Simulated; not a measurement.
ClGeH₃ (SMILES [Cl][GeH3])

The calculation's input:

```
crystal:
  periodic: [false, false, false]
  atoms:
    - {symbol: Cl, position_ang: [-1.875834, -0.025110, 0.641260]}
    - {symbol: Ge, position_ang: [0.161847, -0.013883, -0.060597]}
    - {symbol: H, position_ang: [0.160355, 0.656169, -1.438094]}
    - {symbol: H, position_ang: [0.618957, -1.473716, -0.140635]}
    - {symbol: H, position_ang: [0.984474, 0.782939, 0.956666]}
basis:
  gaussian: {orbitals: def2-TZVPP}
hamiltonian: {xc: pbe0, dispersion: d4}
output: {orbitals: {seedname: orbitals}}
```

Command:

```sh
dft run in.yaml --threads 2 --pin off --events-out ev --progress --plain --max-ram 32768MiB --backend cpu
```

Geometry: PBE0-D4/def2-TZVP.

Level of theory: RKS PBE0-D4/def2-TZVPP.

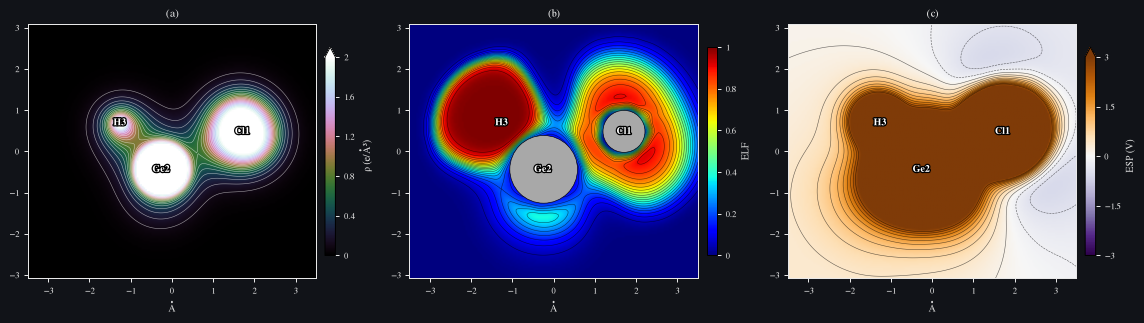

Figure 1. (a) electron density; (b) electron localisation function; (c) electrostatic potential on the plane of atoms Cl1, Ge2 and H3. Grey discs cover the atomic cores in the ELF map.

Q: What does the map show?

A:
- Atoms in the plane: Cl, Ge and H.
- Ge–Cl (2.16 Å): ρ at the midpoint is about 0.77 e/Å³; the ELF peaks at about 0.85 in the valence shell of Cl, 0.9 Å from its nucleus, and is about 0.70 at the midpoint.
- Ge–H (1.53 Å): ρ is about 1.1 e/Å³ halfway; the ELF climbs to about 1 towards the hydrogen.
- The ELF also peaks beside Cl1, away from the bonds: lone-pair regions.
- In this plane, outside the dense part of the molecule, the potential is most negative (−0.6 V) near Cl1.

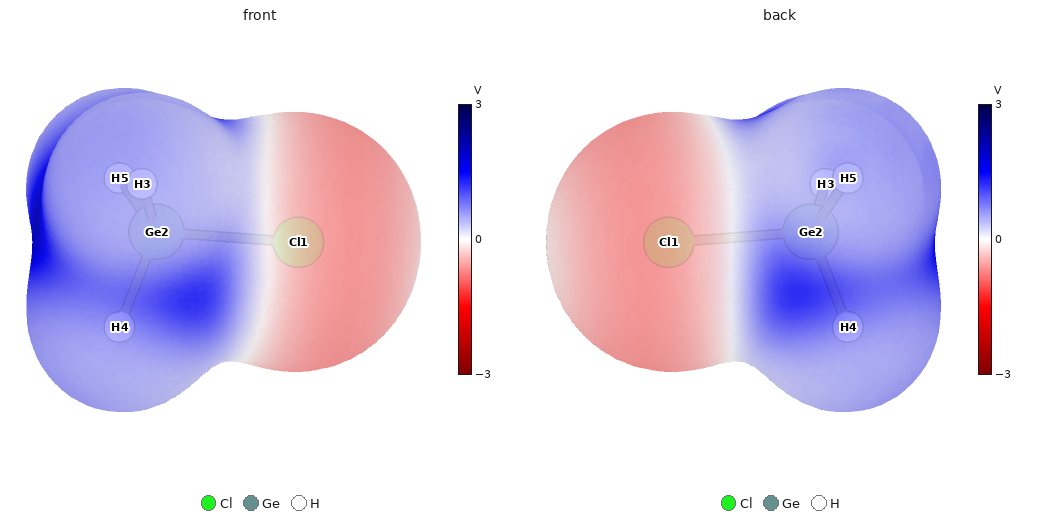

Figure 2. The molecular electrostatic potential painted on the density surface at 0.002 e/bohr³, seen from the front and from behind; the colour scale runs from red (negative) to blue (positive).

Q: Where is the surface potential most negative and most positive?

A: The most negative region (about −0.6 V) lies over Cl1, the most positive (about +1.9 V) over Ge2.

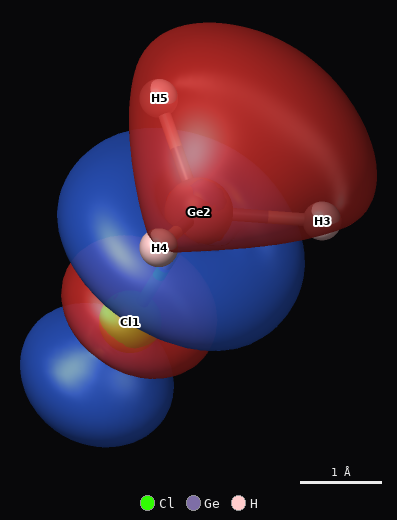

Figure 3. The LUMO at ±0.1 Å⁻³ᐟ² (red and blue are the two phases), seen at an oblique angle.

Q: Where does this orbital lie, and at what energy?

A: By Hirshfeld shares it lies mainly on Ge2 (about 55 %) and Cl1 (about 30 %). Its energy is −0.29 eV.

A run of the PBE0-D4/def2-TZVPP single point behind this (5 atoms in its input) took 1.1 s (wall time) on 2 threads (processor not recorded). The program was a development build.
